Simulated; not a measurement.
**BNH₄: molecular dynamics (part 1 of 5)**

The run: molecular dynamics of BNH₄. Method and program: RKS PBE0-D4/def2-SVPD.

It belongs to a series of runs on one base structure; here: dynamics from the highest image of the converged band. Figures and captions count atoms from 1; the log counts them from 0 in places.

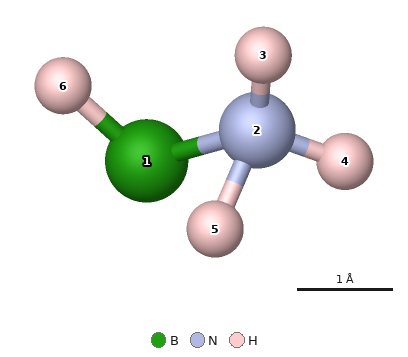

Figure 1. The input geometry (ball-and-stick view, seen at a tilt; atoms are numbered from 1 in the order of the input). Bond lengths as drawn: B–H 1.22 Å, B–N 1.52 Å and H–N 1.02 to 1.15 Å.

The input
```yaml
crystal:
  periodic: [false, false, false]
  atoms:
    - { symbol: B, position_ang: [0.240926, 0.508092, -0.110956] }
    - { symbol: "N", position_ang: [0.808278, -0.018255, 1.198719] }
    - { symbol: H, position_ang: [0.312692, -0.591236, 1.907016] }
    - { symbol: H, position_ang: [1.589571, 0.484422, 1.61066] }
    - { symbol: H, position_ang: [1.387075, -0.413637, 0.285873] }
    - { symbol: H, position_ang: [-0.875343, 0.030616, -0.203714] }
basis:
  gaussian: { orbitals: def2-SVPD }
hamiltonian:
  xc: pbe0
  dispersion: d4
md:
  timestep: 0.5
  n_steps: 200
  ensemble: nve
  temperature: 100.0
  initial_velocities: maxwell_boltzmann
  seed: 3992
```

Hardware: 1 thread of Arm Neoverse V2, 24 GiB of memory available, shared host.

Run as:
```bash
dft run input.yaml --threads 1 --pin off --max-ram 2048MiB --backend cpu --events-out ev --progress --plain --runs-dir out
```

Log
```
Engine: dft, aarch64-unknown-linux-gnu
Functional definition: PBE0
  parameter a = 0.25
  parameter kappa = 0.804
  parameter beta = 0.06672455060314922
  exchange = (1 - a)*pbe_x(kappa = kappa, mu = beta*pi^2/3) + a*exact_x
  correlation = pbe_c(beta = beta)
590 factors; their error is unknown
mean field evaluation 1: about -2220.0548 eV, gradient 3.6e1 eV
mean field evaluation 2: about -2218.8212 eV, gradient 4.4e1 eV
mean field evaluation 4: about -2223.1612 eV, gradient 2.0e0 eV
mean field evaluation 8: about -2223.1737 eV, gradient 4.8e-2 eV
mean field evaluation 16: about -2223.1633 eV, gradient 2.3e-5 eV
mean field -2223.16333754 eV, -81.6997457404 hartree, gradient 2.3e-5 eV, S^2 0.000000; 0 other end points of the search recorded, 0 dependent functions left out
the calculation of the forces begins
reference -2223.16337279 eV, -81.6997470357 hartree; 8, 8 occupied and 64, 64 virtual orbitals, 590 factors
md step     0: t =     0.00 fs  T =   100.0 K  F+E_penalty+E_count = -2223.20532277 eV  E_kin = 0.051704 eV  conserved = -2223.15361877 eV  (27 SCF iters)
these checks for a lower state are left out or cut short: starts, cluster_reference, orbital_swaps, neighbouring_geometries, increment
590 factors; their error is unknown
mean field -2223.16204721 eV, -81.6996983216 hartree, gradient 8.1e-6 eV, S^2 0.000000; 0 other end points of the search recorded, 0 dependent functions left out
the calculation of the forces begins
reference -2223.16208254 eV, -81.6996996198 hartree; 8, 8 occupied and 64, 64 virtual orbitals, 590 factors
md step     1: t =     0.50 fs  T =    97.3 K  F+E_penalty+E_count = -2223.20394220 eV  E_kin = 0.050332 eV  conserved = -2223.15360991 eV  (31 SCF iters)
[... from here on the SCF iterations and repeated set-up lines of each step are left out, up to the last step ...]
md step     2: t =     1.00 fs  T =    89.8 K  F+E_penalty+E_count = -2223.19998950 eV  E_kin = 0.046412 eV  conserved = -2223.15357711 eV  (31 SCF iters)
md step     3: t =     1.50 fs  T =    78.3 K  F+E_penalty+E_count = -2223.19399692 eV  E_kin = 0.040471 eV  conserved = -2223.15352546 eV  (31 SCF iters)
md step     4: t =     2.00 fs  T =    64.5 K  F+E_penalty+E_count = -2223.18679081 eV  E_kin = 0.033327 eV  conserved = -2223.15346399 eV  (30 SCF iters)
md step     5: t =     2.50 fs  T =    50.2 K  F+E_penalty+E_count = -2223.17934879 eV  E_kin = 0.025945 eV  conserved = -2223.15340377 eV  (30 SCF iters)
md step     6: t =     3.00 fs  T =    37.3 K  F+E_penalty+E_count = -2223.17262578 eV  E_kin = 0.019270 eV  conserved = -2223.15335539 eV  (31 SCF iters)
md step     7: t =     3.50 fs  T =    27.2 K  F+E_penalty+E_count = -2223.16738876 eV  E_kin = 0.014062 eV  conserved = -2223.15332638 eV  (30 SCF iters)
md step     8: t =     4.00 fs  T =    20.8 K  F+E_penalty+E_count = -2223.16409958 eV  E_kin = 0.010780 eV  conserved = -2223.15331945 eV  (31 SCF iters)
md step     9: t =     4.50 fs  T =    18.4 K  F+E_penalty+E_count = -2223.16287141 eV  E_kin = 0.009539 eV  conserved = -2223.15333244 eV  (30 SCF iters)
md step    10: t =     5.00 fs  T =    19.6 K  F+E_penalty+E_count = -2223.16350126 eV  E_kin = 0.010142 eV  conserved = -2223.15335948 eV  (31 SCF iters)
md step    11: t =     5.50 fs  T =    23.5 K  F+E_penalty+E_count = -2223.16556120 eV  E_kin = 0.012168 eV  conserved = -2223.15339289 eV  (31 SCF iters)
md step    12: t =     6.00 fs  T =    29.2 K  F+E_penalty+E_count = -2223.16851772 eV  E_kin = 0.015092 eV  conserved = -2223.15342528 eV  (31 SCF iters)
md step    13: t =     6.50 fs  T =    35.6 K  F+E_penalty+E_count = -2223.17184770 eV  E_kin = 0.018397 eV  conserved = -2223.15345118 eV  (31 SCF iters)
md step    14: t =     7.00 fs  T =    41.9 K  F+E_penalty+E_count = -2223.17512624 eV  E_kin = 0.021659 eV  conserved = -2223.15346762 eV  (30 SCF iters)
md step    15: t =     7.50 fs  T =    47.6 K  F+E_penalty+E_count = -2223.17807501 eV  E_kin = 0.024601 eV  conserved = -2223.15347415 eV  (30 SCF iters)
md step    16: t =     8.00 fs  T =    52.4 K  F+E_penalty+E_count = -2223.18057143 eV  E_kin = 0.027099 eV  conserved = -2223.15347217 eV  (30 SCF iters)
md step    17: t =     8.50 fs  T =    56.4 K  F+E_penalty+E_count = -2223.18262882 eV  E_kin = 0.029165 eV  conserved = -2223.15346403 eV  (27 SCF iters)
md step    18: t =     9.00 fs  T =    59.8 K  F+E_penalty+E_count = -2223.18436071 eV  E_kin = 0.030908 eV  conserved = -2223.15345229 eV  (30 SCF iters)
md step    19: t =     9.50 fs  T =    62.9 K  F+E_penalty+E_count = -2223.18594125 eV  E_kin = 0.032502 eV  conserved = -2223.15343922 eV  (30 SCF iters)
md step    20: t =    10.00 fs  T =    66.0 K  F+E_penalty+E_count = -2223.18756875 eV  E_kin = 0.034142 eV  conserved = -2223.15342664 eV  (30 SCF iters)
md step    21: t =    10.50 fs  T =    69.7 K  F+E_penalty+E_count = -2223.18943671 eV  E_kin = 0.036021 eV  conserved = -2223.15341570 eV  (30 SCF iters)
md step    22: t =    11.00 fs  T =    74.1 K  F+E_penalty+E_count = -2223.19171505 eV  E_kin = 0.038308 eV  conserved = -2223.15340664 eV  (31 SCF iters)
md step    23: t =    11.50 fs  T =    79.6 K  F+E_penalty+E_count = -2223.19454594 eV  E_kin = 0.041147 eV  conserved = -2223.15339852 eV  (30 SCF iters)
md step    24: t =    12.00 fs  T =    86.4 K  F+E_penalty+E_count = -2223.19805843 eV  E_kin = 0.044669 eV  conserved = -2223.15338899 eV  (31 SCF iters)
md step    25: t =    12.50 fs  T =    94.8 K  F+E_penalty+E_count = -2223.20240555 eV  E_kin = 0.049031 eV  conserved = -2223.15337424 eV  (30 SCF iters)
md step    26: t =    13.00 fs  T =   105.4 K  F+E_penalty+E_count = -2223.20782356 eV  E_kin = 0.054474 eV  conserved = -2223.15334932 eV  (30 SCF iters)
md step    27: t =    13.50 fs  T =   118.8 K  F+E_penalty+E_count = -2223.21470952 eV  E_kin = 0.061401 eV  conserved = -2223.15330855 eV  (31 SCF iters)
md step    28: t =    14.00 fs  T =   136.3 K  F+E_penalty+E_count = -2223.22370977 eV  E_kin = 0.070464 eV  conserved = -2223.15324612 eV  (32 SCF iters)
md step    29: t =    14.50 fs  T =   159.9 K  F+E_penalty+E_count = -2223.23581173 eV  E_kin = 0.082656 eV  conserved = -2223.15315622 eV  (31 SCF iters)
md step    30: t =    15.00 fs  T =   192.3 K  F+E_penalty+E_count = -2223.25243594 eV  E_kin = 0.099403 eV  conserved = -2223.15303291 eV  (29 SCF iters)
md step    31: t =    15.50 fs  T =   237.2 K  F+E_penalty+E_count = -2223.27553226 eV  E_kin = 0.122663 eV  conserved = -2223.15286923 eV  (29 SCF iters)
md step    32: t =    16.00 fs  T =   299.9 K  F+E_penalty+E_count = -2223.30769515 eV  E_kin = 0.155040 eV  conserved = -2223.15265543 eV  (30 SCF iters)
md step    33: t =    16.50 fs  T =   386.7 K  F+E_penalty+E_count = -2223.35232409 eV  E_kin = 0.199947 eV  conserved = -2223.15237750 eV  (30 SCF iters)
md step    34: t =    17.00 fs  T =   506.4 K  F+E_penalty+E_count = -2223.41385069 eV  E_kin = 0.261827 eV  conserved = -2223.15202378 eV  (29 SCF iters, 3 dispersion substeps)
md step    35: t =    17.50 fs  T =   670.0 K  F+E_penalty+E_count = -2223.49801796 eV  E_kin = 0.346431 eV  conserved = -2223.15158720 eV  (27 SCF iters, 3 dispersion substeps)
md step    36: t =    18.00 fs  T =   891.5 K  F+E_penalty+E_count = -2223.61203890 eV  E_kin = 0.460958 eV  conserved = -2223.15108088 eV  (30 SCF iters, 3 dispersion substeps)
md step    37: t =    18.50 fs  T =  1187.2 K  F+E_penalty+E_count = -2223.76440859 eV  E_kin = 0.613850 eV  conserved = -2223.15055884 eV  (28 SCF iters, 3 dispersion substeps)
md step    38: t =    19.00 fs  T =  1574.4 K  F+E_penalty+E_count = -2223.96414948 eV  E_kin = 0.814012 eV  conserved = -2223.15013773 eV  (29 SCF iters, 3 dispersion substeps)
md step    39: t =    19.50 fs  T =  2068.0 K  F+E_penalty+E_count = -2224.21925438 eV  E_kin = 1.069254 eV  conserved = -2223.15000064 eV  (28 SCF iters, 3 dispersion substeps)
md step    40: t =    20.00 fs  T =  2676.5 K  F+E_penalty+E_count = -2224.53419172 eV  E_kin = 1.383836 eV  conserved = -2223.15035558 eV  (29 SCF iters, 3 dispersion substeps)
md step    41: t =    20.50 fs  T =  3395.4 K  F+E_penalty+E_count = -2224.90692899 eV  E_kin = 1.755582 eV  conserved = -2223.15134725 eV  (28 SCF iters, 3 dispersion substeps)
md step    42: t =    21.00 fs  T =  4204.1 K  F+E_penalty+E_count = -2225.32665183 eV  E_kin = 2.173684 eV  conserved = -2223.15296757 eV  (27 SCF iters, 3 dispersion substeps)
md step    43: t =    21.50 fs  T =  5064.2 K  F+E_penalty+E_count = -2225.77346387 eV  E_kin = 2.618406 eV  conserved = -2223.15505769 eV  (27 SCF iters, 3 dispersion substeps)
md step    44: t =    22.00 fs  T =  5923.9 K  F+E_penalty+E_count = -2226.22028460 eV  E_kin = 3.062894 eV  conserved = -2223.15739099 eV  (28 SCF iters, 3 dispersion substeps)
md step    45: t =    22.50 fs  T =  6723.6 K  F+E_penalty+E_count = -2226.63609823 eV  E_kin = 3.476395 eV  conserved = -2223.15970328 eV  (26 SCF iters, 3 dispersion substeps)
md step    46: t =    23.00 fs  T =  7404.5 K  F+E_penalty+E_count = -2226.99006515 eV  E_kin = 3.828401 eV  conserved = -2223.16166428 eV  (26 SCF iters, 5 dispersion substeps)
md step    47: t =    23.50 fs  T =  7917.2 K  F+E_penalty+E_count = -2227.25643264 eV  E_kin = 4.093511 eV  conserved = -2223.16292181 eV  (26 SCF iters, 5 dispersion substeps)
md step    48: t =    24.00 fs  T =  8231.6 K  F+E_penalty+E_count = -2227.41934729 eV  E_kin = 4.256080 eV  conserved = -2223.16326763 eV  (26 SCF iters, 5 dispersion substeps)
md step    49: t =    24.50 fs  T =  8341.5 K  F+E_penalty+E_count = -2227.47562586 eV  E_kin = 4.312879 eV  conserved = -2223.16274654 eV  (26 SCF iters, 5 dispersion substeps)
md step    50: t =    25.00 fs  T =  8262.4 K  F+E_penalty+E_count = -2227.43361827 eV  E_kin = 4.272005 eV  conserved = -2223.16161331 eV  (26 SCF iters, 5 dispersion substeps)
md step    51: t =    25.50 fs  T =  8020.9 K  F+E_penalty+E_count = -2227.30731205 eV  E_kin = 4.147101 eV  conserved = -2223.16021074 eV  (25 SCF iters, 5 dispersion substeps)
md step    52: t =    26.00 fs  T =  7650.4 K  F+E_penalty+E_count = -2227.11423945 eV  E_kin = 3.955575 eV  conserved = -2223.15866462 eV  (27 SCF iters, 5 dispersion substeps)
md step    53: t =    26.50 fs  T =  7191.8 K  F+E_penalty+E_count = -2226.87573911 eV  E_kin = 3.718452 eV  conserved = -2223.15728733 eV  (27 SCF iters, 5 dispersion substeps)
md step    54: t =    27.00 fs  T =  6681.0 K  F+E_penalty+E_count = -2226.61048295 eV  E_kin = 3.454341 eV  conserved = -2223.15614244 eV  (27 SCF iters, 5 dispersion substeps)
md step    55: t =    27.50 fs  T =  6146.7 K  F+E_penalty+E_count = -2226.33334230 eV  E_kin = 3.178105 eV  conserved = -2223.15523730 eV  (24 SCF iters, 5 dispersion substeps)
md step    56: t =    28.00 fs  T =  5611.2 K  F+E_penalty+E_count = -2226.05576828 eV  E_kin = 2.901214 eV  conserved = -2223.15455394 eV  (26 SCF iters, 5 dispersion substeps)
md step    57: t =    28.50 fs  T =  5090.7 K  F+E_penalty+E_count = -2225.78616655 eV  E_kin = 2.632104 eV  conserved = -2223.15406281 eV  (26 SCF iters, 5 dispersion substeps)
md step    58: t =    29.00 fs  T =  4596.6 K  F+E_penalty+E_count = -2225.53034120 eV  E_kin = 2.376611 eV  conserved = -2223.15373006 eV  (26 SCF iters, 5 dispersion substeps)
md step    59: t =    29.50 fs  T =  4135.9 K  F+E_penalty+E_count = -2225.29197163 eV  E_kin = 2.138451 eV  conserved = -2223.15352055 eV  (27 SCF iters, 5 dispersion substeps)
md step    60: t =    30.00 fs  T =  3712.9 K  F+E_penalty+E_count = -2225.07310556 eV  E_kin = 1.919706 eV  conserved = -2223.15339990 eV  (27 SCF iters, 5 dispersion substeps)
md step    61: t =    30.50 fs  T =  3329.2 K  F+E_penalty+E_count = -2224.87465507 eV  E_kin = 1.721322 eV  conserved = -2223.15333354 eV  (28 SCF iters, 5 dispersion substeps)
md step    62: t =    31.00 fs  T =  2985.5 K  F+E_penalty+E_count = -2224.69689606 eV  E_kin = 1.543607 eV  conserved = -2223.15328897 eV  (26 SCF iters, 5 dispersion substeps)
md step    63: t =    31.50 fs  T =  2682.0 K  F+E_penalty+E_count = -2224.53993941 eV  E_kin = 1.386699 eV  conserved = -2223.15323998 eV  (26 SCF iters, 5 dispersion substeps)
md step    64: t =    32.00 fs  T =  2419.4 K  F+E_penalty+E_count = -2224.40411595 eV  E_kin = 1.250947 eV  conserved = -2223.15316883 eV  (27 SCF iters, 5 dispersion substeps)
md step    65: t =    32.50 fs  T =  2199.4 K  F+E_penalty+E_count = -2224.29022699 eV  E_kin = 1.137157 eV  conserved = -2223.15307004 eV  (27 SCF iters, 5 dispersion substeps)
md step    66: t =    33.00 fs  T =  2024.3 K  F+E_penalty+E_count = -2224.19961304 eV  E_kin = 1.046663 eV  conserved = -2223.15294959 eV  (27 SCF iters, 5 dispersion substeps)
md step    67: t =    33.50 fs  T =  1897.8 K  F+E_penalty+E_count = -2224.13404768 eV  E_kin = 0.981227 eV  conserved = -2223.15282091 eV  (26 SCF iters, 5 dispersion substeps)
md step    68: t =    34.00 fs  T =  1823.5 K  F+E_penalty+E_count = -2224.09552194 eV  E_kin = 0.942824 eV  conserved = -2223.15269773 eV  (27 SCF iters, 5 dispersion substeps)
md step    69: t =    34.50 fs  T =  1805.3 K  F+E_penalty+E_count = -2224.08602254 eV  E_kin = 0.933434 eV  conserved = -2223.15258808 eV  (27 SCF iters, 5 dispersion substeps)
md step    70: t =    35.00 fs  T =  1846.9 K  F+E_penalty+E_count = -2224.10740572 eV  E_kin = 0.954915 eV  conserved = -2223.15249088 eV  (26 SCF iters, 5 dispersion substeps)
md step    71: t =    35.50 fs  T =  1951.5 K  F+E_penalty+E_count = -2224.16141201 eV  E_kin = 1.009011 eV  conserved = -2223.15240144 eV  (28 SCF iters, 5 dispersion substeps)
md step    72: t =    36.00 fs  T =  2122.5 K  F+E_penalty+E_count = -2224.24974445 eV  E_kin = 1.097419 eV  conserved = -2223.15232509 eV  (28 SCF iters, 5 dispersion substeps)
md step    73: t =    36.50 fs  T =  2362.9 K  F+E_penalty+E_count = -2224.37401405 eV  E_kin = 1.221716 eV  conserved = -2223.15229798 eV  (26 SCF iters, 5 dispersion substeps)
md step    74: t =    37.00 fs  T =  2674.5 K  F+E_penalty+E_count = -2224.53525168 eV  E_kin = 1.382837 eV  conserved = -2223.15241482 eV  (28 SCF iters, 5 dispersion substeps)
md step    75: t =    37.50 fs  T =  3055.3 K  F+E_penalty+E_count = -2224.73255421 eV  E_kin = 1.579687 eV  conserved = -2223.15286672 eV  (28 SCF iters, 5 dispersion substeps)
md step    76: t =    38.00 fs  T =  3492.6 K  F+E_penalty+E_count = -2224.95982071 eV  E_kin = 1.805839 eV  conserved = -2223.15398217 eV  (28 SCF iters, 5 dispersion substeps)
md step    77: t =    38.50 fs  T =  3951.3 K  F+E_penalty+E_count = -2225.19935654 eV  E_kin = 2.042992 eV  conserved = -2223.15636428 eV  (28 SCF iters, 5 dispersion substeps)
md step    78: t =    39.00 fs  T =  4382.1 K  F+E_penalty+E_count = -2225.42610370 eV  E_kin = 2.265704 eV  conserved = -2223.16039959 eV  (29 SCF iters, 5 dispersion substeps)
md step    79: t =    39.50 fs  T =  4684.2 K  F+E_penalty+E_count = -2225.58850233 eV  E_kin = 2.421894 eV  conserved = -2223.16660835 eV  (29 SCF iters, 5 dispersion substeps)
md step    80: t =    40.00 fs  T =  4707.9 K  F+E_penalty+E_count = -2225.60763255 eV  E_kin = 2.434183 eV  conserved = -2223.17344967 eV  (29 SCF iters, 5 dispersion substeps)
md step    81: t =    40.50 fs  T =  4325.4 K  F+E_penalty+E_count = -2225.41151294 eV  E_kin = 2.236431 eV  conserved = -2223.17508238 eV  (30 SCF iters, 5 dispersion substeps)
md step    82: t =    41.00 fs  T =  3597.2 K  F+E_penalty+E_count = -2225.02201395 eV  E_kin = 1.859911 eV  conserved = -2223.16210294 eV  (30 SCF iters, 5 dispersion substeps)
md step    83: t =    41.50 fs  T =  2963.0 K  F+E_penalty+E_count = -2224.66946842 eV  E_kin = 1.531967 eV  conserved = -2223.13750181 eV  (29 SCF iters, 5 dispersion substeps)
md step    84: t =    42.00 fs  T =  3054.1 K  F+E_penalty+E_count = -2224.71002792 eV  E_kin = 1.579114 eV  conserved = -2223.13091385 eV  (28 SCF iters, 5 dispersion substeps)
md step    85: t =    42.50 fs  T =  4015.5 K  F+E_penalty+E_count = -2225.23039556 eV  E_kin = 2.076172 eV  conserved = -2223.15422333 eV  (28 SCF iters, 5 dispersion substeps)
md step    86: t =    43.00 fs  T =  5281.0 K  F+E_penalty+E_count = -2225.90733846 eV  E_kin = 2.730464 eV  conserved = -2223.17687464 eV  (27 SCF iters, 5 dispersion substeps)
md step    87: t =    43.50 fs  T =  6210.2 K  F+E_penalty+E_count = -2226.39221478 eV  E_kin = 3.210906 eV  conserved = -2223.18130856 eV  (27 SCF iters, 5 dispersion substeps)
md step    88: t =    44.00 fs  T =  6574.0 K  F+E_penalty+E_count = -2226.57384421 eV  E_kin = 3.399002 eV  conserved = -2223.17484206 eV  (27 SCF iters, 5 dispersion substeps)
md step    89: t =    44.50 fs  T =  6465.7 K  F+E_penalty+E_count = -2226.50976295 eV  E_kin = 3.343026 eV  conserved = -2223.16673658 eV  (27 SCF iters, 5 dispersion substeps)
md step    90: t =    45.00 fs  T =  6071.9 K  F+E_penalty+E_count = -2226.30018647 eV  E_kin = 3.139437 eV  conserved = -2223.16074949 eV  (26 SCF iters, 5 dispersion substeps)
md step    91: t =    45.50 fs  T =  5541.6 K  F+E_penalty+E_count = -2226.02202023 eV  E_kin = 2.865246 eV  conserved = -2223.15677455 eV  (27 SCF iters, 5 dispersion substeps)
md step    92: t =    46.00 fs  T =  4961.9 K  F+E_penalty+E_count = -2225.72013632 eV  E_kin = 2.565514 eV  conserved = -2223.15462243 eV  (26 SCF iters, 5 dispersion substeps)
md step    93: t =    46.50 fs  T =  4397.9 K  F+E_penalty+E_count = -2225.42731035 eV  E_kin = 2.273893 eV  conserved = -2223.15341738 eV  (26 SCF iters, 5 dispersion substeps)
md step    94: t =    47.00 fs  T =  3882.1 K  F+E_penalty+E_count = -2225.15993007 eV  E_kin = 2.007196 eV  conserved = -2223.15273432 eV  (27 SCF iters, 5 dispersion substeps)
md step    95: t =    47.50 fs  T =  3432.0 K  F+E_penalty+E_count = -2224.92682782 eV  E_kin = 1.774485 eV  conserved = -2223.15234249 eV  (27 SCF iters, 5 dispersion substeps)
md step    96: t =    48.00 fs  T =  3057.2 K  F+E_penalty+E_count = -2224.73286912 eV  E_kin = 1.580713 eV  conserved = -2223.15215589 eV  (27 SCF iters, 5 dispersion substeps)
md step    97: t =    48.50 fs  T =  2761.8 K  F+E_penalty+E_count = -2224.58012815 eV  E_kin = 1.427973 eV  conserved = -2223.15215486 eV  (27 SCF iters, 3 dispersion substeps)
md step    98: t =    49.00 fs  T =  2544.9 K  F+E_penalty+E_count = -2224.46815537 eV  E_kin = 1.315838 eV  conserved = -2223.15231720 eV  (28 SCF iters, 3 dispersion substeps)
md step    99: t =    49.50 fs  T =  2401.6 K  F+E_penalty+E_count = -2224.39430813 eV  E_kin = 1.241728 eV  conserved = -2223.15258005 eV  (28 SCF iters, 3 dispersion substeps)
md step   100: t =    50.00 fs  T =  2324.4 K  F+E_penalty+E_count = -2224.35465613 eV  E_kin = 1.201807 eV  conserved = -2223.15284897 eV  (28 SCF iters, 3 dispersion substeps)
md step   101: t =    50.50 fs  T =  2306.0 K  F+E_penalty+E_count = -2224.34533656 eV  E_kin = 1.192300 eV  conserved = -2223.15303653 eV  (28 SCF iters, 3 dispersion substeps)
md step   102: t =    51.00 fs  T =  2341.6 K  F+E_penalty+E_count = -2224.36381538 eV  E_kin = 1.210719 eV  conserved = -2223.15309668 eV  (27 SCF iters, 3 dispersion substeps)
md step   103: t =    51.50 fs  T =  2430.2 K  F+E_penalty+E_count = -2224.40955298 eV  E_kin = 1.256517 eV  conserved = -2223.15303564 eV  (27 SCF iters, 3 dispersion substeps)
md step   104: t =    52.00 fs  T =  2574.3 K  F+E_penalty+E_count = -2224.48391461 eV  E_kin = 1.331016 eV  conserved = -2223.15289834 eV  (26 SCF iters, 3 dispersion substeps)
md step   105: t =    52.50 fs  T =  2778.8 K  F+E_penalty+E_count = -2224.58951010 eV  E_kin = 1.436764 eV  conserved = -2223.15274561 eV  (27 SCF iters, 3 dispersion substeps)
md step   106: t =    53.00 fs  T =  3049.4 K  F+E_penalty+E_count = -2224.72929634 eV  E_kin = 1.576662 eV  conserved = -2223.15263402 eV  (26 SCF iters, 3 dispersion substeps)
md step   107: t =    53.50 fs  T =  3390.7 K  F+E_penalty+E_count = -2224.90573095 eV  E_kin = 1.753123 eV  conserved = -2223.15260813 eV  (27 SCF iters, 3 dispersion substeps)
```

The PBE0-D4/def2-SVPD dynamics run behind this (6 atoms in its input) took 3.2 min on one thread of Arm Neoverse V2. The machine was shared, and the program was a development build.
